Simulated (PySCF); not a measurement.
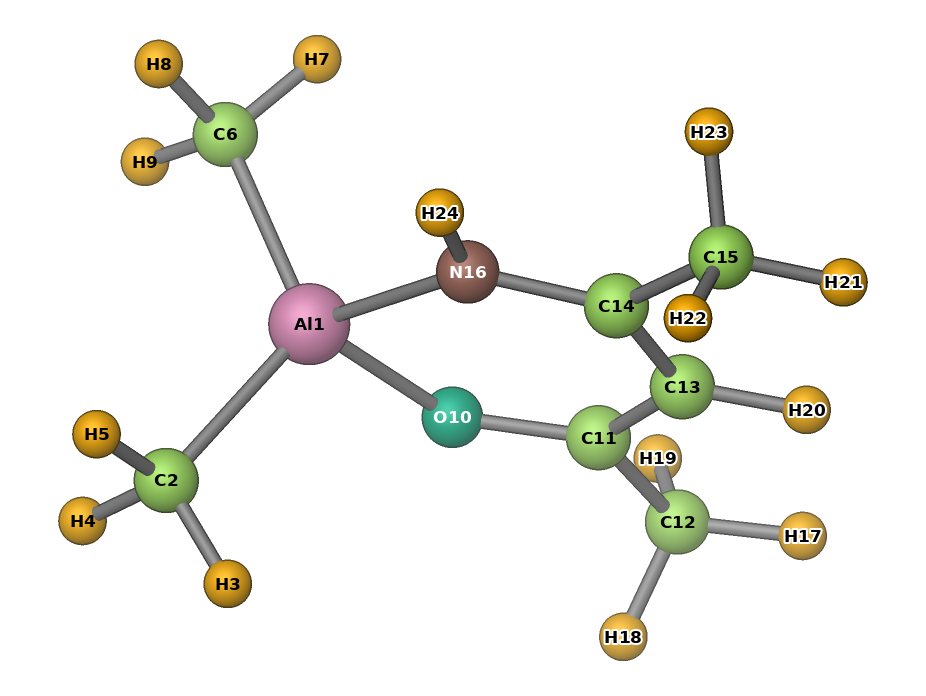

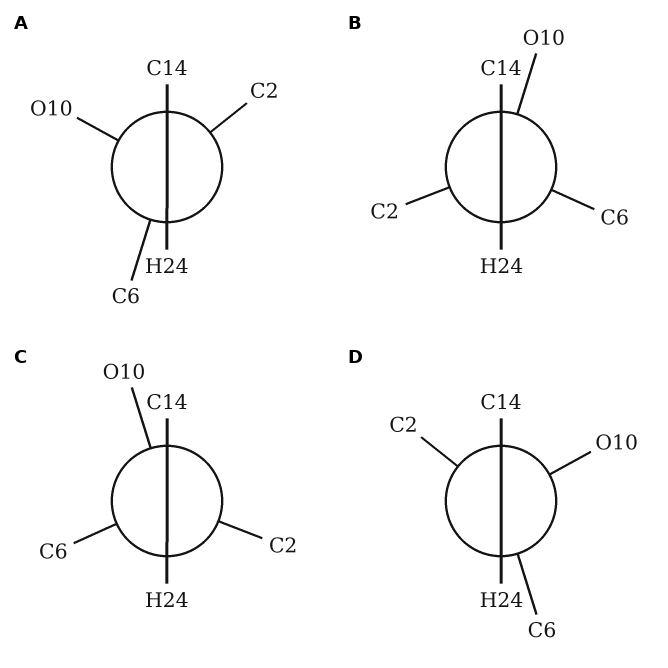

Atoms fade into the background with distance from the viewer. Bonds that would overlap in a projection are set slightly apart. Computed geometry: PBE0-D3(BJ)/def2-SVP optimisation. No frequency run is at hand to confirm it as a minimum.

Which Newman projection shows the view along N16–Al1, with N16 in front?

Answer. C. The torsion angle C14–N16–Al1–O10 is −1°, synperiplanar (eclipsed).

Cost: the PBE0-D3(BJ)/def2-SVP geometry optimisation behind this (24 atoms in its input) took 4.4 min on 2 threads of Intel Xeon Platinum 8375C, with a peak memory of 1.1 GiB. The host was shared with other jobs, which can slow a run.
